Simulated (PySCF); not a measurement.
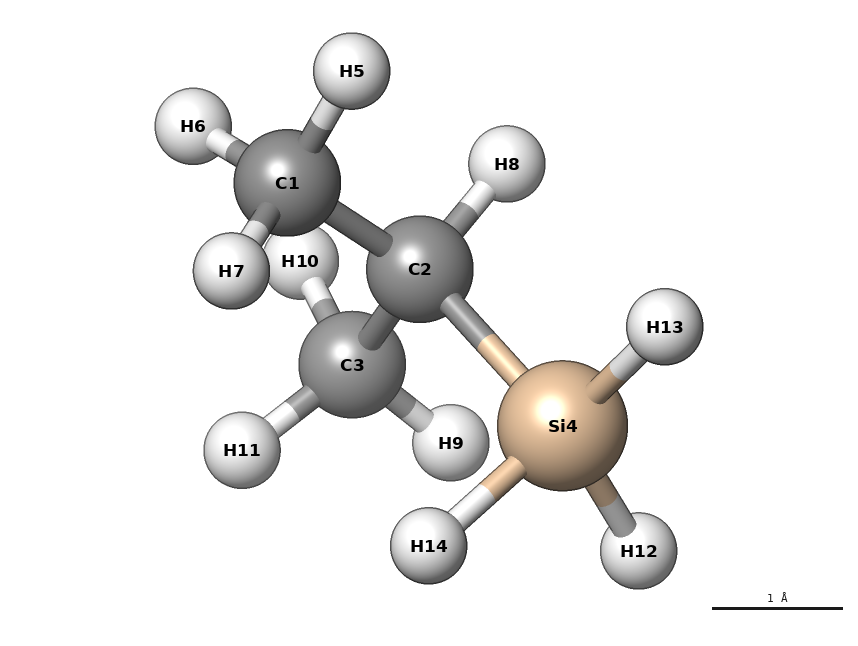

Orthographic view with a scale bar. Geometry: a distorted geometry made from a computed GFN2-xTB structure, not a minimum.

Reconstruct the coordinates (Å) as seen: x to the right, y up, z towards the viewer, origin at the mean of the atomic positions.

```xyz
14
C3H10Si
C   -0.89   1.05   0.68
C    0.14   0.38  -0.15
C   -0.39  -0.36  -1.38
Si   1.24  -0.84   0.80
H   -0.39   1.91   1.32
H   -1.62   1.49  -0.12
H   -1.32   0.36   1.56
H    0.81   1.19  -0.63
H    0.38  -0.97  -1.82
H   -0.79   0.44  -2.12
H   -1.24  -1.03  -1.08
H    1.83  -1.80  -0.21
H    2.03  -0.07   1.83
H    0.21  -1.77   1.32
```

The PBE0/pcSseg-1 NMR shielding run behind this (14 atoms in its input) took 9.8 s of wall time on one thread (processor not recorded).
